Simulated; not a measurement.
**C$_{3}$HF$_{5}$ (SMILES FC1C(F)(F)C1(F)F): density, localisation and related maps**

Input

```
crystal:
  periodic: [false, false, false]
  atoms:
    - {symbol: C, position_ang: [-0.512059, -0.205384, 0.694068]}
    - {symbol: C, position_ang: [0.249027, 0.810315, -0.129583]}
    - {symbol: C, position_ang: [0.214697, -0.619504, -0.566736]}
    - {symbol: F, position_ang: [-0.017140, -0.579728, 1.879497]}
    - {symbol: F, position_ang: [-0.441192, 1.724162, -0.802305]}
    - {symbol: F, position_ang: [1.385516, 1.289181, 0.351762]}
    - {symbol: F, position_ang: [1.322516, -1.334935, -0.450478]}
    - {symbol: F, position_ang: [-0.505825, -0.969968, -1.626021]}
    - {symbol: H, position_ang: [-1.607040, -0.160339, 0.632794]}
basis:
  gaussian: {orbitals: def2-SVPD}
magnetization: {spin_polarized: false, initial_magnetization: 0}
hamiltonian: {xc: pbe0}
output: {forces: true, orbitals: {seedname: orbitals}}
```

Launched as:

```sh
dft run input.yaml --threads 2 --pin off --max-ram 5220MiB --events-out events.jsonl --progress --plain --runs-dir runs
```

Geometry: PBE0-D4/def2-SVP.

Method: isolated molecule in a Gaussian basis; Kohn-Sham density functional theory, functional PBE0.

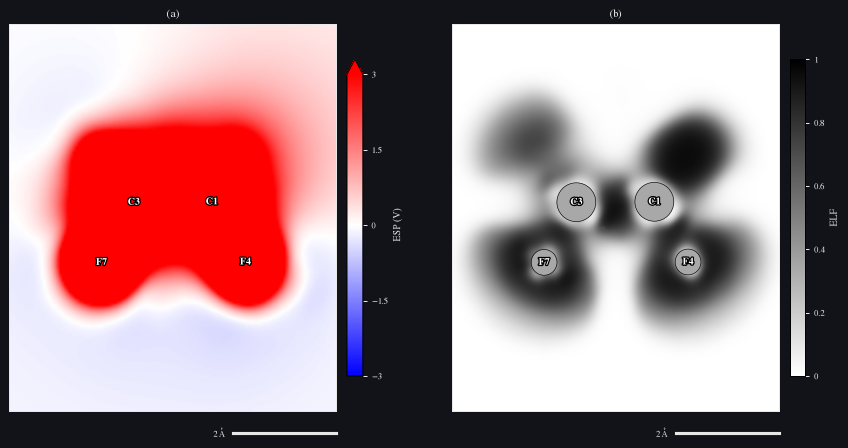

Figure 1. (a) molecular electrostatic potential; (b) electron localisation function on the plane of atoms C3, C1 and F4. Grey discs cover the atomic cores in the ELF map.

Interpret the plot.

Answer.
- Atoms in the plane: C and F.
- C–F (1.34 Å): the ELF peaks at about 0.85 between the atoms; a shared but strongly polarised pair.
- C–C (1.51 Å): the ELF peaks at about 0.90 between the atoms (a shared electron pair).
- The ELF also peaks beside F7 and F4, away from the bonds: lone-pair regions.
- In this plane, outside the dense part of the molecule, the potential is most negative (−0.4 V) near F4.

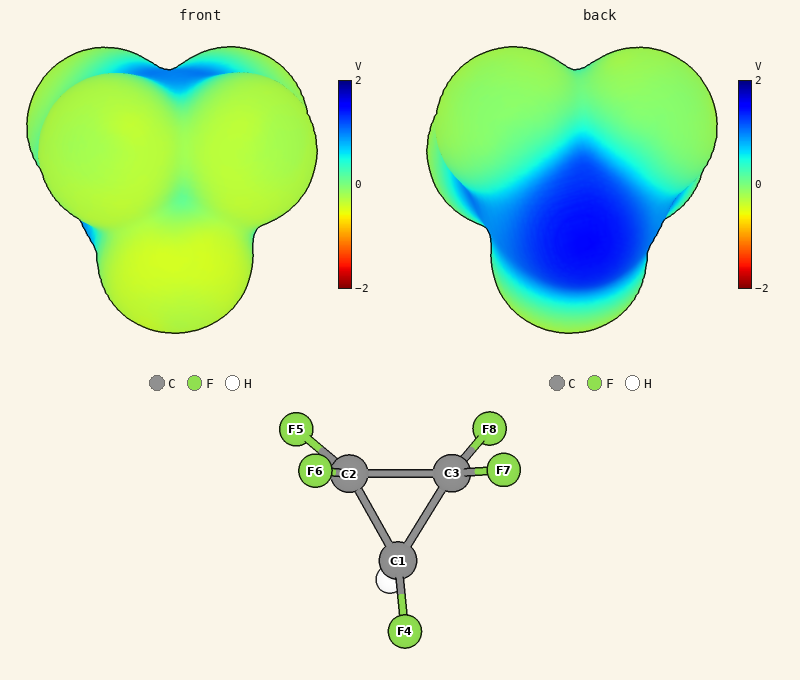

Figure 2. The electrostatic potential painted on the density surface at 0.001 e/bohr³, seen from the front and from behind; the colour scale runs from red (negative) to blue (positive). The bare structure is drawn below in the same view.

Where is the surface potential most negative and most positive?

Answer. The most negative region (about −0.4 V) lies over F4, the most positive (about +1.5 V) over H9.

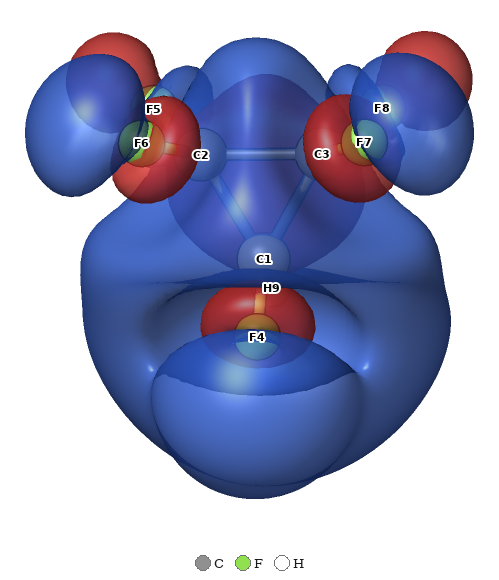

Figure 3. The LUMO at ±0.05 Å⁻³ᐟ² (red and blue are the two phases), seen at a tilt.

Describe this orbital and give its energy.

Answer. It lies mainly on C1 (about 20 %), C2 (about 15 %), C3 (about 15 %), F4 (about 15 %), H9 (about 10 %), F6 (about 10 %) and F7 (about 10 %). Its energy is −0.37 eV.

Timing: the run behind this (9 atoms in its input) took 7.8 s of wall time on 2 threads of Arm Neoverse V1. The host was shared, so the time is rough. The program was a development build.
